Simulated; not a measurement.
**La (dhcp type): how the settings move a single-point run**

Aim: see which settings change the result for La (dhcp type), by how much, and at what cost.

Program: an electronic-structure code. Level of theory: reference: DFT, PBE, all-electron PAW with datasets made for the crystal, scalar-relativistic. These are calculated values, not measurements.

1 further run of the same task is left out (it didn't finish).

## (1) Starting point

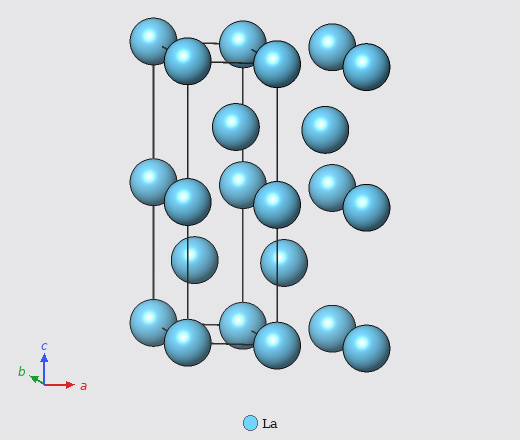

The starting structure, seen slightly off an axis (lanthanum blue). 2×1×1 cells are drawn. Atoms on the faces are drawn again on the opposite ones.

Coordinates:

```
La
1.0
     3.66634    0.00000    0.00000
    -1.83317    3.17514    0.00000
     0.00000    0.00000   11.76683
La
4
Direct
  0.00000 0.00000 0.00000
  0.00000 0.00000 0.50000
  0.33333 0.66667 0.25000
  0.66667 0.33333 0.75000
```

## (2) The reference run

input.yaml reads:

```yaml
crystal:
  lattice:
    - [3.6663390475, 0.0, 0.0]
    - [-1.8331695238, 3.175142754, 0.0]
    - [0.0, 0.0, 11.7668285794]
  atoms:
    - { symbol: La, position: [0.0, 0.0, 0.0] }
    - { symbol: La, position: [0.0, 0.0, 0.5] }
    - { symbol: La, position: [0.3333333333, 0.6666666667, 0.25] }
    - { symbol: La, position: [0.6666666667, 0.3333333333, 0.75] }
kpoints:
  mp_grid: { grid: [9, 9, 3] }
scf:
  occupations: { method: fermi_dirac, width: 0.08 }
hamiltonian:
  xc: pbe
  pseudopotentials: { kind: all_electron, datasets: crystal }
output:
  forces: true
  stress: true
  eigenvalues: true
```

Started as:

```console
> dft run input.yaml --threads 1 --pin off --max-ram 3072MiB --backend cpu --events-out ev --progress --plain --runs-dir out
```

Excerpt of the output:

```text
[...]
Basis set: ecut = 260 eV, 1291 PW (Γ), exchange–correlation on 40×40×128 points (8 copies of the dense FFT grid, shifted against one another)
[...]
k-points: 24 of 243
[...]
SCF iter   1: F=—  HF=-924432.834056 eV  |F-HF|=—  |Δ(HF+E_count)|=         —  Δρ=9.48e-3  dr2=1.36e-1  ethr=2.67e-4  ⟨swp⟩=3.8  Hψ=10460  notcnv=0
preconditioner: auto → Kerker (q_TF=auto, 2.258 Å⁻¹)  [metal: Δε(μ)=0.115 eV  Ē_g=14.368 eV  σ=0.080 eV  W_gap=0.34  n_scr=38 (ndim 8)  ℏωp=19.0 eV  f_vac=0.000  D(μ)=5.70/eV (n_scr^D=52)]
SCF iter   2: F=—  HF=-924432.811516 eV  |F-HF|=—  |Δ(HF+E_count)|=   2.25e-2  Δρ=5.79e-3  dr2=5.36e-2  ethr=2.67e-4  ⟨swp⟩=2.0  Hψ=2242  notcnv=0  defer=1
[...]
SCF iter   7: F=—  HF=-924432.801999 eV  |F-HF|=—  |Δ(HF+E_count)|=   3.18e-7  Δρ=1.02e-5  dr2=1.46e-7  ethr=3.84e-9  ⟨swp⟩=3.0  Hψ=2410  notcnv=0
SCF iter   8: F=-924432.801999 eV  HF=-924432.801999 eV  |F-HF|=8.15e-10  |Δ(HF+E_count)|=   2.91e-8  Δρ=1.30e-6  dr2=3.06e-9  ethr=3.32e-10  ⟨swp⟩=3.0  Hψ=2570  notcnv=0
[...]
SCF converged after 8 iterations
Free energy (F): -924432.801999 eV
[...]
E sigma→0 (E₀):  -924432.738080 eV
[...]
Fermi energy:    15.390904 eV
[...]
  P = ⅓ Tr σ = 2.3179 GPa (23.179 kbar)
[...]
```

Run time: 30 s. Hardware: 1 thread of Arm Neoverse V1, shared host; peak memory 0.7 GiB.

## (3) Variant: dispersion d4

input.yaml, as its differences from that of step 2:

```diff
@@ -17,2 +17,3 @@
   pseudopotentials: { kind: all_electron, datasets: crystal }
+  dispersion: d4
 output:
```

Started as:

```console
> dft run input.yaml --threads 1 --pin off --max-ram 3072MiB --backend cpu --events-out ev --progress --plain --runs-dir out
```

Output:

```text
hamiltonian.pseudopotentials.datasets: crystal makes datasets for this crystal and solves the spheres of its atoms anew in each pass: cutoff 260.0 eV, the density's 1040.0 eV; for an error of 0.50 meV an atom under PBE, 2.0 meV for the cell; an energy difference from a run of another recipe may be off by several times the error for the cell, under r2SCAN by more, where some 0.1 meV an atom stays at smaller errors; La in spheres of 1.376 Å, 11 of its electrons in bands
band count auto-derived: 69 (N_el = 44.0; filled up to band 22; 27 by the electrons, moments and atoms)
Engine: dft
Pseudopotentials: kind: all_electron
Pseudopotential: La, paw, valence charge 11, recommended cutoff 260 eV (normal), Koelling and Harmon's equation, gaussian nucleus
Functional definition: PBE
  parameter kappa = 0.804
  parameter beta = 0.06672455060314922
  exchange = pbe_x(kappa = kappa, mu = beta*pi^2/3)
  correlation = pbe_c(beta = beta)
Crystal: 4 atoms, lattice volume = 136.979 Å³
Basis set: ecut = 260 eV, 1291 PW (Γ), exchange–correlation on 40×40×128 points (8 copies of the dense FFT grid, shifted against one another)
Bands: 69, of which v1, the nominal top of the filled ones, is band 22 counted from 1 (21 counted from 0)
Symmetry: 24 space group operations
Space group: P63/mmc (ITA 194), of the structure as read, at distance tolerance 5.2e-5 Å
k-points: 24 of 243
Non-local potential: La, projectors of the file, l = 0: 2, l = 1: 2, l = 2: 1, l = 3: 2
PAW form: soft (Blöchl's): semilocal exchange-correlation on the pseudo side does not see the compensation charge
PAW one-centre angular grid: La, 590 points (default); XC on its mesh's 1849 points in the sphere
Initial density: superposition of atomic densities (neutral atoms: chi_scale 0, normalization atom)
Initial wavefunctions: pseudopotential atomic-orbital guess
Functional: x = pbe(κ = 0.804, μ = 0.2195149727645171), c = pbe(β = 0.06672455060314922)
iter 1 solved again at ethr=2.67e-4 eV; its pass at ethr=1.00e-1 eV (dr2=1.18e-1 eV) is discarded
SCF iter   1: F=—  HF=-924434.095105 eV  |F-HF|=—  |Δ(HF+E_count)|=         —  Δρ=9.48e-3  dr2=1.36e-1  ethr=2.67e-4  ⟨swp⟩=3.8  Hψ=10460  notcnv=0
preconditioner: auto → Kerker (q_TF=auto, 2.258 Å⁻¹)  [metal: Δε(μ)=0.115 eV  Ē_g=14.368 eV  σ=0.080 eV  W_gap=0.34  n_scr=38 (ndim 8)  ℏωp=19.0 eV  f_vac=0.000  D(μ)=5.70/eV (n_scr^D=52)]
SCF iter   2: F=—  HF=-924434.072565 eV  |F-HF|=—  |Δ(HF+E_count)|=   2.25e-2  Δρ=5.79e-3  dr2=5.36e-2  ethr=2.67e-4  ⟨swp⟩=2.0  Hψ=2242  notcnv=0  defer=1
iter 3 solved again at ethr=2.32e-6 eV; its pass at ethr=1.22e-4 eV (dr2=1.02e-3 eV) is discarded
SCF iter   3: F=—  HF=-924434.063351 eV  |F-HF|=—  |Δ(HF+E_count)|=   9.21e-3  Δρ=8.99e-4  dr2=1.08e-3  ethr=2.32e-6  ⟨swp⟩=3.1  Hψ=7711  notcnv=0
SCF iter   4: F=—  HF=-924434.063228 eV  |F-HF|=—  |Δ(HF+E_count)|=   1.23e-4  Δρ=4.70e-4  dr2=3.36e-4  ethr=2.32e-6  ⟨swp⟩=2.0  Hψ=2244  notcnv=0
SCF iter   5: F=—  HF=-924434.063051 eV  |F-HF|=—  |Δ(HF+E_count)|=   1.77e-4  Δρ=1.11e-4  dr2=2.09e-5  ethr=7.63e-7  ⟨swp⟩=2.1  Hψ=2248  notcnv=0
SCF iter   6: F=—  HF=-924434.063048 eV  |F-HF|=—  |Δ(HF+E_count)|=   2.26e-6  Δρ=3.47e-5  dr2=1.69e-6  ethr=4.74e-8  ⟨swp⟩=3.3  Hψ=2440  notcnv=0
SCF iter   7: F=—  HF=-924434.063049 eV  |F-HF|=—  |Δ(HF+E_count)|=   3.18e-7  Δρ=1.02e-5  dr2=1.46e-7  ethr=3.84e-9  ⟨swp⟩=3.0  Hψ=2410  notcnv=0
SCF iter   8: F=-924434.063049 eV  HF=-924434.063049 eV  |F-HF|=8.15e-10  |Δ(HF+E_count)|=   2.91e-8  Δρ=1.30e-6  dr2=3.06e-9  ethr=3.32e-10  ⟨swp⟩=3.0  Hψ=2570  notcnv=0
SCF 1 converged in 8 iterations: F = -924434.063049 eV  dr2 = 3.06e-9
  Residual-converged pass: ⟨swp⟩=4.5  Hψ=2961  notcnv=0  max |occ|·‖R‖ = 6.6e-6 eV (tolerance 6.7e-6 eV)  dr2=3.06e-9  dr2_onsite=1.16e-9  max |Δocc| = 2.8e-9
SCF converged after 8 iterations
Free energy (F): -924434.063049 eV
Harris-Foulkes:  -924434.063049 eV  (|F-HF|=8.15e-10)
Internal energy: -924433.935210 eV  (E = F + TS)
E sigma→0 (E₀):  -924433.999129 eV
Entropy (-TS):   -0.127839 eV (-31.960 meV/atom)
Past the cutoff: the bands carry plane waves up to 1.75 times it, of which those up to 1.5 times it add -0.000101 eV an atom, each by itself; the spheres take 0.000110 eV an atom off the energy for waves past 1.75 times it
By the cutoff:   a pressure is off by up to 0.005 GPa (1.2 times the spheres' own share and the shells' term, over an atom's volume, and 0.004 GPa: a bound that held against runs at twice the plane waves)
Past the cutoffs: a stress includes 0.0005 GPa for waves and charges beyond them, in addition to the slope of what the spheres take
In the spheres:  the bands' charges fall short by 1.1e-7 e at most (sound up to 1e-3)
Fermi energy:    15.390904 eV
--- Per-component energies (eV) ---
  The terms above E_closure are by the made datasets' own strengths, without shells solved beside the bands.
--- Forces (eV/Å), atoms counted from 1 ---
  atom   1  La     0.00000000     0.00000000     0.00000000
  atom   2  La     0.00000000     0.00000000     0.00000000
  atom   3  La    -0.00000000     0.00000000     0.00000000
  atom   4  La     0.00000000    -0.00000000     0.00000000
  max |Σ_I F_I| component: 4.63e-18 eV/Å
--- Stress (GPa, compression-positive) ---
        0.829722      -0.000000       0.000000
        0.000000       0.829722       0.000000
        0.000000       0.000000       0.879088
  P = ⅓ Tr σ = 0.8462 GPa (8.462 kbar)
--- Band table (eV; the first three rows and the last of 24) ---
  k-point 0: bands = ["-17.3953", "-17.2557", "-17.2537", "-17.1077", "-1.9525", "-1.1186", "-1.1184", "-0.4347", "-0.4347", "-0.3190", "-0.3190", "-0.3121", "-0.3121", "-0.1924", "-0.1924", "-0.1504", "12.2360", "13.5146", "13.5950", "13.5982", "15.9427", "16.0957", "16.6401", "16.6401", "16.6762", "16.6807", "16.7254", "16.7254", "16.7891", "16.9019", "16.9019", "17.0046", "17.0046", "17.0764", "17.1749", "17.2271", "17.2271", "17.2385", "17.2385", "17.2575", "17.2575", "17.2709", "17.2709", "17.3617", "17.4135", "17.8505", "17.8505", "17.8814", "17.8814", "17.8824", "17.9347", "17.9456", "17.9478", "17.9563", "17.9586", "18.0661", "18.0661", "18.0896", "18.0896", "19.0713", "19.1010", "19.1010"]
  k-point 1: bands = ["-17.3768", "-17.3258", "-17.1821", "-17.1278", "-1.8465", "-1.5485", "-0.6558", "-0.4189", "-0.4189", "-0.3757", "-0.3757", "-0.2908", "-0.2544", "-0.2544", "-0.2092", "-0.2092", "12.4742", "13.0645", "13.5724", "13.6842", "15.9986", "16.3382", "16.5227", "16.6774", "16.6774", "16.7306", "16.7306", "16.8299", "16.8960", "16.8960", "16.9317", "16.9579", "16.9579", "16.9839", "17.1189", "17.2341", "17.2341", "17.2417", "17.2417", "17.2587", "17.2587", "17.2669", "17.2669", "17.2875", "17.5368", "17.7355", "17.8825", "17.8825", "17.9132", "17.9132", "17.9363", "17.9406", "17.9527", "17.9571", "17.9942", "17.9942", "18.0253", "18.0253", "18.1946", "18.7201", "19.3088", "19.3088"]
  k-point 2: bands = ["-17.3689", "-17.2363", "-17.2343", "-17.0959", "-1.8892", "-1.1443", "-1.1438", "-0.5970", "-0.4870", "-0.4349", "-0.4302", "-0.3558", "-0.3539", "-0.3487", "-0.2123", "-0.1782", "12.5946", "13.8332", "13.9287", "13.9292", "15.4992", "15.7943", "15.9644", "16.0267", "16.2078", "16.7434", "16.7907", "16.8447", "16.9714", "16.9995", "17.0735", "17.0953", "17.1301", "17.1439", "17.2108", "17.2543", "17.2612", "17.2834", "17.2989", "17.3178", "17.3521", "17.3657", "17.3836", "17.4528", "17.4572", "17.7628", "17.7695", "17.8276", "17.8393", "17.8579", "17.9142", "17.9195", "17.9260", "18.0285", "18.0673", "18.0723", "18.3178", "18.3587", "18.4531", "18.4568", "18.8578", "18.9073"]
  k-point 23: bands = ["-17.0635", "-17.0632", "-17.0617", "-17.0617", "-1.5376", "-1.5376", "-1.5352", "-1.3736", "-1.2953", "-1.2953", "-1.1041", "-1.1041", "-0.7262", "-0.6019", "-0.6019", "-0.5337", "14.1579", "14.1579", "14.8153", "15.1881", "15.1881", "15.2386", "15.5778", "15.5778", "16.3656", "16.3940", "16.3940", "16.4284", "17.0160", "17.0160", "17.1004", "17.1004", "17.1441", "17.1622", "17.2851", "17.2851", "17.4068", "17.4068", "17.4507", "17.5213", "17.6787", "17.6787", "17.7805", "17.7888", "17.7888", "17.7902", "17.8050", "17.8050", "17.8225", "17.8325", "17.8325", "17.8553", "17.9207", "17.9562", "17.9562", "17.9746", "18.8416", "18.8416", "19.6715", "19.6715", "21.0707", "21.1771"]
```

Wall time 30 s (1 thread of Arm Neoverse V1, shared host); peak memory 0.7 GiB.

The energy moves by -315.3 meV/atom, nearly all of it the dispersion term itself (-315.3 meV/atom); that offset belongs to the model and is no gain or loss of stability; the pressure goes from 2.3 to 0.8 GPa.

## (4) Comparison

```tsv
run	ending	energy change	pressure (GPa)	gap (eV)	force (eV/Å)	cycles	time
reference	converged	0	2.3	0.00	0.00	8	30 s
1: dispersion d4	converged	-315.3 meV/atom (offset of the dispersion model)	0.8	0.00	0.00	8	30 s
```

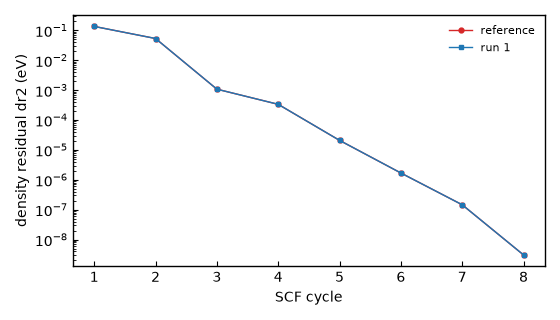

Residual by cycle in the longest SCF loop of each run; runs are numbered as in the table.

What this shows: The energy moves by -315.3 meV/atom, nearly all of it the dispersion term itself (-315.3 meV/atom); that offset belongs to the model and is no gain or loss of stability; the pressure goes from 2.3 to 0.8 GPa.
